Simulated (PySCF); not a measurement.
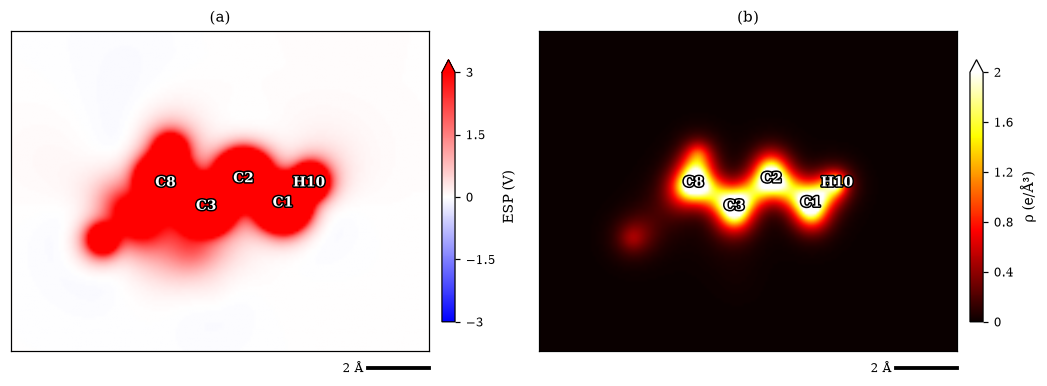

C₅H₁₅FSi₃. (a) electrostatic potential; (b) electron density on the plane of atoms C2, C3 and C8.

Geometry: GFN2-xTB.

All numbers below come from PBE0/pcSseg-1, SCF density, gas phase, non-relativistic in PySCF 2.14.0.

The calculation's input:

```
{"job": {"kind": "nmr", "xc": "PBE0", "basis": "pcSseg-1"}, "charge": 0, "multiplicity": 1}
C     -3.263005    -0.338318    -1.013646
C     -1.984237    -0.918558    -0.425048
C     -1.242805     0.101129     0.430111
Si    -0.498970     1.647588    -0.458553
Si     1.253570     1.028473     0.945299
C      2.969588     0.539919     0.273785
Si     3.006544    -0.685722    -1.180448
C      0.018273    -0.466296     1.111310
F     -0.248600    -0.869219     2.415558
H     -3.763136    -1.068834    -1.645969
H     -3.037396     0.542245    -1.612682
H     -3.947829    -0.044357    -0.220858
H     -2.232127    -1.796563     0.179211
H     -1.328286    -1.249893    -1.235636
H     -1.915695     0.427402     1.229981
H     -1.325428     2.849850    -0.290234
H     -0.375061     1.434930    -1.907433
H      1.428130     1.676584     2.256602
H      3.477349     1.456279    -0.027573
H      3.562525     0.126212     1.090261
H      4.375484    -0.776970    -1.696835
H      2.583892    -2.015048    -0.736731
H      2.112773    -0.208243    -2.239405
H      0.362713    -1.372827     0.599956
```

Command:

```sh
OMP_NUM_THREADS=1 python probes_run.py task.json out
```

### Interpret the plot.

Atoms in the plane: C and H.
C–C (1.52 Å): the density is about 1.6 e/Å³ at the midpoint.
C–H (1.09 Å): ρ is about 2 e/Å³ halfway.
The potential has no marked negative region in this plane.

The PBE0/pcSseg-1 NMR shielding run behind this (24 atoms in its input) took 2.4 min of wall time on one thread of Arm Neoverse N1, with a peak memory of 1.1 GiB. The host was shared with other jobs.
